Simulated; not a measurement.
# What other settings do to the phonons of InH (model cell, started as layered BN type)

Aim: a phonon run on InH (model cell, started as layered BN type) at the usual settings, then tests of other inputs against it.

Method: DFT PBE, scalar-relativistic, plane waves, PAW.

The structure was built from a prototype and need not be the compound's stable phase.

## Step 1: The structure

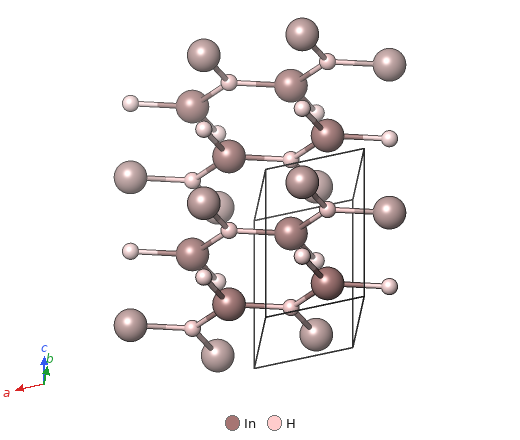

Start, viewed from a free direction; indium brown, hydrogen pink. 2×1×2 cells are drawn. Some periodic images of atoms are drawn too.

As a file:

```cif
data_structure
_symmetry_space_group_name_H-M 'P 1'
_symmetry_Int_Tables_number 1
_cell_length_a 3.7722
_cell_length_b 3.7722
_cell_length_c 5.8914
_cell_angle_alpha 90.000
_cell_angle_beta 90.000
_cell_angle_gamma 120.000
_cell_volume 72.60
loop_
_atom_site_label
_atom_site_type_symbol
_atom_site_fract_x
_atom_site_fract_y
_atom_site_fract_z
_atom_site_occupancy
In1 In 0.33333 0.66667 0.25000 1
In2 In 0.66667 0.33333 0.75000 1
H3 H 0.66667 0.33333 0.25000 1
H4 H 0.33333 0.66667 0.75000 1
```

## Step 2: Modes at Γ

The cell comes from relaxations at this level that are not shown. The zone centre comes first: it holds the modes that light can see, as far as symmetry allows. No field response is asked, since the mesh shows no gap.

Contents of input.yaml:

```yaml
crystal:
  lattice:
    - [3.7721968407, 2.531e-06, 0.0]
    - [-1.8861006122, 3.2668170266, 0.0]
    - [0.0, 0.0, 5.8913884265]
  atoms:
    - { symbol: In, position: [0.3333333333, 0.6666666667, 0.25] }
    - { symbol: In, position: [0.6666666667, 0.3333333333, 0.75] }
    - { symbol: H, position: [0.6666666667, 0.3333333333, 0.25] }
    - { symbol: H, position: [0.3333333333, 0.6666666667, 0.75] }
kpoints:
  mp_grid: { grid: [12, 12, 6] }
hamiltonian:
  xc: pbe
scf:
  occupations: { method: methfessel_paxton, width: 0.15 }
output:
  eigenvalues: true
phonons:
  method: dfpt
```

On the command line:

```bash
dft run input.yaml --threads 4 --pin off --max-ram 7168MiB --backend cpu --events-out ev --progress --plain --runs-dir out
```

Numbers of over 12 decimals in the logs are rounded to 6 here.

The log of the run:

```text
Engine: dft, aarch64-unknown-linux-gnu
Pseudopotentials: kind: paw
Pseudopotential: In, paw, valence charge 13, recommended cutoff 420 eV (normal), In.paw
Pseudopotential: H, paw, valence charge 1, recommended cutoff 420 eV (normal), H.paw
Functional definition: PBE
  parameter kappa = 0.804
  parameter beta = 0.066725
  exchange = pbe_x(kappa = kappa, mu = beta*pi^2/3)
  correlation = pbe_c(beta = beta)
Crystal: 4 atoms, lattice volume = 72.600 Å³
Basis set: ecut = 420 eV, 1423 PW (Γ), exchange–correlation on 54×54×80 points (8 copies of the dense FFT grid, shifted against one another)
Bands: 18, of which v1, the nominal top of the filled ones, is band 14 counted from 1 (13 counted from 0)
Symmetry: 24 space group operations
k-points: 242 of 864 (irreducible under 2 space group operations, time reversal used)
Non-local potential: In, projectors of the file, l = 0: 2, l = 1: 2, l = 2: 2, l = 3: 2
Non-local potential: H, projectors of the file, l = 0: 2, l = 1: 1
PAW form: soft (Blöchl's): semilocal exchange-correlation on the pseudo side does not see the compensation charge
PAW one-centre angular grid: In, 590 points (default); XC on 64 Gauss nodes
PAW one-centre angular grid: H, 110 points (default); XC on 64 Gauss nodes
Initial density: superposition of atomic densities (neutral atoms: chi_scale 0, normalization atom), corrected by the library's trained network
Initial wavefunctions: pseudopotential atomic-orbital guess
Functional: x = pbe(κ = 0.804, μ = 0.219515), c = pbe(β = 0.066725)
SCF iter   1: F=—  HF=-11225.486927 eV  |F-HF|=—  |Δ(HF+E_count)|=         —  Δρ=2.95e-3  dr2=7.74e-3  ethr=1.77e-3  ⟨swp⟩=5.4  Hψ=20747  notcnv=0
preconditioner: auto → Kerker (q_TF=auto, 2.328 Å⁻¹)  [metal: Δε(μ)=0.034 eV  Ē_g=14.272 eV  σ=0.150 eV  W_gap=0.19  n_scr=22 (ndim 8)  ℏωp=23.1 eV  f_vac=0.000  D(μ)=1.27/eV (n_scr^D=2)]
SCF iter   2: F=—  HF=-11225.484397 eV  |F-HF|=—  |Δ(HF+E_count)|=   2.53e-3  S|Δr|=    0.00e0  Δρ=1.59e-3  dr2=2.91e-3  ethr=2.76e-5  ⟨swp⟩=1.2  Hψ=6535  notcnv=0
SCF iter   3: F=—  HF=-11225.484155 eV  |F-HF|=—  |Δ(HF+E_count)|=   2.42e-4  S|Δr|=    0.00e0  Δρ=7.53e-4  dr2=3.33e-4  ethr=1.04e-5  ⟨swp⟩=2.9  Hψ=7821  notcnv=0
SCF iter   4: F=—  HF=-11225.484112 eV  |F-HF|=—  |Δ(HF+E_count)|=   4.34e-5  S|Δr|=    0.00e0  Δρ=3.35e-4  dr2=8.85e-5  ethr=1.19e-6  ⟨swp⟩=2.0  Hψ=7696  notcnv=0
SCF iter   5: F=—  HF=-11225.484154 eV  |F-HF|=—  |Δ(HF+E_count)|=   4.22e-5  S|Δr|=    0.00e0  Δρ=1.87e-4  dr2=1.60e-5  ethr=3.16e-7  ⟨swp⟩=2.0  Hψ=7696  notcnv=0
SCF iter   6: F=—  HF=-11225.484149 eV  |F-HF|=—  |Δ(HF+E_count)|=   4.66e-6  S|Δr|=    0.00e0  Δρ=1.67e-5  dr2=3.10e-7  ethr=5.70e-8  ⟨swp⟩=2.0  Hψ=7631  notcnv=0
SCF iter   7: F=—  HF=-11225.484150 eV  |F-HF|=—  |Δ(HF+E_count)|=   3.56e-7  S|Δr|=    0.00e0  Δρ=1.75e-5  dr2=1.44e-7  ethr=1.11e-9  ⟨swp⟩=2.0  Hψ=7716  notcnv=0
SCF iter   8: F=—  HF=-11225.484150 eV  |F-HF|=—  |Δ(HF+E_count)|=   5.93e-8  S|Δr|=    0.00e0  Δρ=5.52e-6  dr2=1.47e-8  ethr=5.13e-10  ⟨swp⟩=2.0  Hψ=6726  notcnv=0
SCF iter   9: F=—  HF=-11225.484150 eV  |F-HF|=—  |Δ(HF+E_count)|=   6.88e-9  S|Δr|=    0.00e0  Δρ=4.76e-7  dr2=1.31e-10  ethr=5.24e-11  ⟨swp⟩=2.0  Hψ=7410  notcnv=0
SCF iter  10: F=-11225.484150 eV  HF=-11225.484150 eV  |F-HF|=5.46e-12  |Δ(HF+E_count)|=  2.36e-11  S|Δr|=    0.00e0  Δρ=4.80e-8  dr2=1.73e-12  ethr=1.00e-12  ⟨swp⟩=4.5  Hψ=21399  notcnv=0
SCF 1 converged in 10 iterations: F = -11225.484150 eV  dr2 = 1.73e-12
  greatest PAW one-centre occupation: 0.983 electrons in one spin orbital (limit 2), on the In atom at site 1 (counted from 0), in its partial waves of l = 2
DFPT response loops at Γ: preconditioner auto → Kerker (q_TF=auto, 2.328 Å⁻¹) (partly filled bands, converged f_vac=0.000); β = 1.00, the filter's whole step (`scf.mixing.beta` (0.50) is not read by the response loops under this deck's `scf.mixing.preconditioner`; to damp them name `kerker` or `kerker_dos`, under which they read `scf.mixing.beta`, and type it under 1.00, their step now; both keys bind the ground state too); Broyden in place of MSR1
SCF converged after 10 iterations
Stability not checked: this state was not tested for a lower state beside it, because cold or Methfessel-Paxton smearing, or corrected tetrahedra, fill the levels in a way that the test cannot read (fill_not_monotonic; see scf.lower_state_search)
Free energy (F): -11225.484150 eV
Harris-Foulkes:  -11225.484150 eV  (|F-HF|=5.46e-12)
Internal energy: -11225.484217 eV  (E = F + TS)
E sigma→0 (E₀):  -11225.484166 eV
Entropy (-TS):   0.000067 eV (0.017 meV/atom)
Fermi energy:    6.977502 eV
--- Per-component energies (eV) ---
  E_band       = -126.564245
  E_kinetic    = 505.646850
  E_local      = -2498.424857  (includes V_loc(G=0)·N_el)
  E_nonlocal   = 734.854788
  E_hartree    = 974.550112
  E_xc         = -448.454012
  E_vxc        = -221.019376  (∫ρ·V_xc dr)
  E_paw        = -8303.801074  (= ΣΔE_a)
  E_vpaw       = -596.719932  (= ΣTr[D̂ρ^β])
  E_aug_tail   = -0.001948  (compensation charges beyond the density's cutoff)
  E_ewald      = -2189.854077
  E_smearing   = 0.000067  (= −TS)
  E_closure    = -0.000000  (closes the sum)
  Σ components = -11225.484150   (vs F -11225.484150, Δ=0.00e0)
--- Band table (eV; the first three rows and the last of 242) ---
  k-point 0: bands = [... 10 lower, -2.3091, 0.7474, 4.5043, 9.6575, 9.9906, 12.1925, 12.1925, 14.0152]
  k-point 1: bands = [... 10 lower, -2.1916, 0.3134, 5.1571, 9.7403, 9.8259, 12.3024, 12.3024, 13.9124]
  k-point 2: bands = [... 10 lower, -1.8407, -0.5040, 6.5922, 9.2941, 10.0193, 12.0388, 12.6174, 12.6174]
  k-point 241: bands = [... 10 lower, 1.1743, 1.1743, 4.4571, 4.4571, 7.4482, 7.4482, 10.5941, 10.5941]
--- Phonons (Γ-DFPT): 4 representative perturbations + reference, on 242 of 864 k-points (Σ response iterations 14) ---
  k mesh reduced under 2 symmetry operations, with k and −k counted as one. Each operation leaves every solved perturbation unchanged. A smaller set is not used because it would not reduce the number of displacements times k-points to solve
  ASR residual: 6.733e-6 → 0.000e0 eV/Å²; symmetrization residual: 3.953e-5 eV/Å²
  ASR residual per site (eV/Å²): 2.72e-6 2.72e-6 6.73e-6 6.73e-6
  Γ frequencies (cm⁻¹): -851.15 -206.61 -64.39 -64.39 0.00 0.00 0.00 66.17 424.61 424.61 487.95 487.95
  non-analytic LO–TO correction: not included (Born effective charges unavailable; polar crystals: no LO–TO splitting at Γ)
```

Elapsed: 36 s, on 4 threads of Arm Neoverse V2, shared host; peak memory 1.3 GiB; 2.3 min of CPU time.

This step gave:

```yaml
volume_per_atom: 18.15 Å³
gap_on_the_k_mesh: 0 eV
sum_rule_residual_before_enforcement: 6.73e-6 eV/Å²
point_group: 6/mmm
highest_optical_mode_at_the_zone_centre_no_lo_to_term: 487.9 cm⁻¹
lowest_optical_zone_centre_mode: -851.1 cm⁻¹
```

Patterns of degenerate modes are one choice out of their space. The modes at Γ (shares of kinetic energy by element, %) (negative means imaginary):

| mode | frequency (cm⁻¹) | symmetry | In % | H % |
| --- | --- | --- | --- | --- |
| 1 | -851.1 | B1g | 0 | 100 |
| 2 | -206.6 | A2u | 1 | 99 |
| 3 | -64.4 | E2g | 96 | 4 |
| 4 | -64.4 | E2g | 96 | 4 |
| 5 | 0.0 | acoustic | 99 | 1 |
| 6 | 0.0 | acoustic | 99 | 1 |
| 7 | 0.0 | acoustic | 99 | 1 |
| 8 | 66.2 | B1g | 100 | 0 |
| 9 | 424.6 | E2g | 4 | 96 |
| 10 | 424.6 | E2g | 4 | 96 |
| 11 | 487.9 | E1u | 1 | 99 |
| 12 | 487.9 | E1u | 1 | 99 |

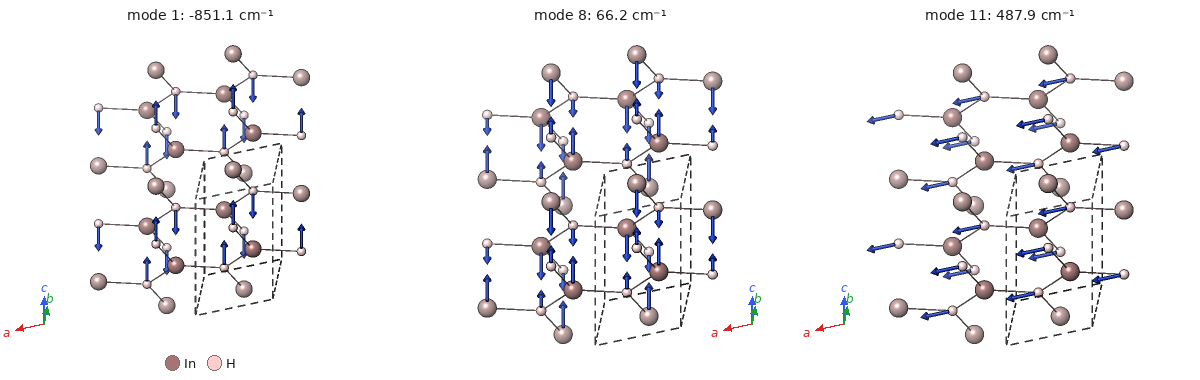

Displacement patterns of modes 1, 8 and 11 at Γ; arrows are exaggerated. 2×1×2 cells are drawn. Some periodic images of atoms are drawn too.

Before it was imposed, the acoustic sum rule was missed by 6.7e-6 eV/Å². Small misses are needed for a sound result but don't prove that mesh and cutoff are converged. The lowest optical mode is imaginary, 851.1i cm⁻¹, so the energy falls along it.

## Step 3: Phonons on a q mesh

The mesh has a single point along some directions, so zone-edge points there are not solved. Linear response on a 2×2×1 q mesh gives force constants as far as a supercell of that size would.

input.yaml, as its differences from that of step 2:

```diff
@@ -20 +20,9 @@
   method: dfpt
+  qmesh: [2, 2, 1]
+  temperatures: { t_max: 1000, t_step: 50 }
+  qpath:
+    path:
+      - [[0.0, 0.0, 0.0], [0.5, 0.0, 0.0], [0.33333333, 0.33333333, 0.0], [0.0, 0.0, 0.0], [0.0, 0.0, 0.5], [0.5, 0.0, 0.5], [0.33333333, 0.33333333, 0.5], [0.0, 0.0, 0.5]]
+      - [[0.5, 0.0, 0.5], [0.5, 0.0, 0.0]]
+      - [[0.33333333, 0.33333333, 0.5], [0.33333333, 0.33333333, 0.0]]
+    npoints: 10
```

The log of the run:

```text
[...]
Crystal: 4 atoms, lattice volume = 72.600 Å³
Basis set: ecut = 420 eV, 1423 PW (Γ), exchange–correlation on 54×54×80 points (8 copies of the dense FFT grid, shifted against one another)
Bands: 18, of which v1, the nominal top of the filled ones, is band 14 counted from 1 (13 counted from 0)
Symmetry: 24 space group operations
k-points: 76 of 864
[...]
SCF iter   1: F=—  HF=-11225.486918 eV  |F-HF|=—  |Δ(HF+E_count)|=         —  Δρ=2.94e-3  dr2=7.72e-3  ethr=1.77e-3  ⟨swp⟩=5.5  Hψ=6514  notcnv=0
[...]
SCF iter  10: F=-11225.484150 eV  HF=-11225.484150 eV  |F-HF|=1.82e-12  |Δ(HF+E_count)|=  1.13e-10  S|Δr|=    0.00e0  Δρ=4.86e-8  dr2=1.79e-12  ethr=1.00e-12  ⟨swp⟩=4.7  Hψ=6779  notcnv=0
SCF 1 converged in 10 iterations: F = -11225.484150 eV  dr2 = 1.79e-12
[...]
phonons: the bands overlap, so this run is a metal and interpolates without the dipole-dipole term. If the crystal is really an insulator or semiconductor, its LO-TO splitting is missing
NSCF: frozen V_eff on 76 k-points
[...]
DFPT response loops at q = (0, 0, 0) (fractional): preconditioner auto → Kerker (q_TF=auto, 2.328 Å⁻¹) (partly filled bands, converged f_vac=0.000); β = 1.00, the filter's whole step (`scf.mixing.beta` (0.50) is not read by the response loops under this deck's `scf.mixing.preconditioner`; to damp them name `kerker` or `kerker_dos`, under which they read `scf.mixing.beta`, and type it under 1.00, their step now; both keys bind the ground state too); Broyden in place of MSR1
[...]
SCF converged after 10 iterations
[...]
Free energy (F): -11225.484150 eV
[...]
Internal energy: -11225.484217 eV  (E = F + TS)
E sigma→0 (E₀):  -11225.484166 eV
Entropy (-TS):   0.000067 eV (0.017 meV/atom)
Fermi energy:    6.977502 eV
[...]
--- Band table (eV; the first three rows and the last of 76) ---
  k-point 0: bands = [... 10 lower, -2.3091, 0.7474, 4.5043, 9.6575, 9.9906, 12.1925, 12.1925, 14.0152]
  k-point 1: bands = [... 10 lower, -2.1916, 0.3134, 5.1571, 9.7403, 9.8259, 12.3024, 12.3024, 13.9124]
  k-point 2: bands = [... 10 lower, -1.8407, -0.5040, 6.5922, 9.2941, 10.0193, 12.0388, 12.6174, 12.6174]
  k-point 75: bands = [... 10 lower, 2.1549, 2.1549, 3.4988, 3.4988, 6.5611, 6.5611, 11.0279, 11.0279]
--- Phonons (Γ-DFPT): 4 representative perturbations + reference (Σ response iterations 14) ---
  ASR residual: 7.276e-6 → 0.000e0 eV/Å²; symmetrization residual: 1.522e-6 eV/Å²
  ASR residual per site (eV/Å²): 7.27e-6 7.27e-6 7.28e-6 7.28e-6
[...]
--- Phonons (arbitrary-q DFPT): 2 irreducible q on the 2×2×1 mesh ---
  q = [0.0000, 0.0000, 0.0000] (star 1, of the zone-centre solve; hermiticity 2.15e-6, symmetrization 1.05e-7): -851.15 -206.61 -64.39 -64.39 0.00 0.00 0.00 66.17 424.61 424.61 487.95 487.95
  q = [0.0000, -0.5000, 0.0000] (star 3, 6 solved perturbations in 1528 linear systems a pass and spin channel, the states on 296 of 864 k-point pairs; hermiticity 5.33e-7, symmetrization 1.47e-7): -922.08 -700.01 -280.11 -277.26 -265.80 -67.40 18.22 52.23 89.90 92.33 150.08 251.93
  sum rule: each row above includes the acoustic sum rule's correction from the zone centre's row sums; it moved no ω² by more than (1.40 cm⁻¹)²
  mesh force constants: q→R imaginary residual 1.33e-17; ASR residual 7.276e-6 → 0.000e0 eV/Å²; symmetrization residual 1.332e-15 eV/Å²
  interpolated dispersion: 93 rows × 12 modes
  density of states and harmonic sums: on the 20×20×11 q-mesh, interpolated from the force constants of a 2×2×1 supercell (no non-analytic term)
  largest difference from the sums on the solved wave vectors: F 1.44e-1 eV, S 1.64e-4 and C_V 6.44e-5 eV/K
  zero-point energy: 0.046118 eV/cell   skipped modes (ω ≤ 0): 1583, of them read as no rigid motion or as one in doubt: 1580 (5.997e0 modes/cell left out, lowest -922.08 cm⁻¹)   left out of the sums: 5.00e-1 of the cell's modes: C_V's classical limit lies that fraction below 3 k_B per atom; for a crystal, a wire or a layer, F and S can be off by more, and a phonons.interpolated_qmesh denser along its periods is the remedy for the sampling
```

The job ended after 76 s (4 threads; peak memory 1.2 GiB).

Numbers from this step:

| Quantity | Value |
| --- | --- |
| sum-rule residual before enforcement | 7.28e-6 eV/Å² |
| lowest mode on the q mesh (acoustic modes at Γ apart) | -922.1 cm⁻¹ |
| highest frequency at a solved wavevector (no LO-TO term at Γ) | 487.9 cm⁻¹ |

Frequencies (cm⁻¹) solved at each irreducible wavevector; negative means imaginary. Frequencies by wavevector, by row:

| q in reciprocal lattice units | star | mode 1 | mode 2 | mode 3 | mode 4 | mode 10 | mode 11 | mode 12 |
| --- | --- | --- | --- | --- | --- | --- | --- | --- |
| 0 0 0 | 1 | -851.1 | -206.6 | -64.4 | -64.4 | 424.6 | 487.9 | 487.9 |
| 0 -0.5 0 | 3 | -922.1 | -700 | -280.1 | -277.3 | 92.3 | 150.1 | 251.9 |

Symmetry leaves 2 wavevectors to solve. The lowest mode among them, the acoustic zeros apart, lies at q = (0, -0.5, 0) and is imaginary, 922.1i cm⁻¹, so the energy falls along it.

## Step 4: Test: Raman by displacements

The change under test: Raman by displacements. Against the base run the input also has a cap on SCF iterations.

input.yaml, the sections that differ from step 3:

```yaml
scf:
  occupations: { method: methfessel_paxton, width: 0.15 }
  max_iter: 80
phonons:
  method: fd
  supercell: [1, 1, 1]
  raman: true
# crystal, kpoints, hamiltonian, output: as in step 3
```

The log of the run:

```text
Error: invalid value for `phonons.raman`: set with method: fd — Raman tensors are formed of the response to a field inside a basis, which finite displacements do not solve; remove raman or use method: dfpt
```

Run time: 0.01 s. Hardware: 4 threads; peak memory 0.15 GiB.

The program refused the input before any cycle.

The program's message: “Error: invalid value for `phonons.raman`: set with method: fd — Raman tensors are formed of the response to a field inside a basis, which finite displacements do not solve; remove raman or use method: …”

The fault put into the input: Raman tensors asked of finite displacements.

[end of part 1 of 2]

[Logs are printed without paths, hosts, clocks, repeated set-up lines and the standing remarks that a program may print on its own settings, such as how far it seeks lower states.]

[Hosts, paths, dates, database ids (printed as entryN), source tags and the programs' standing remarks are cut or masked in the printed files.]
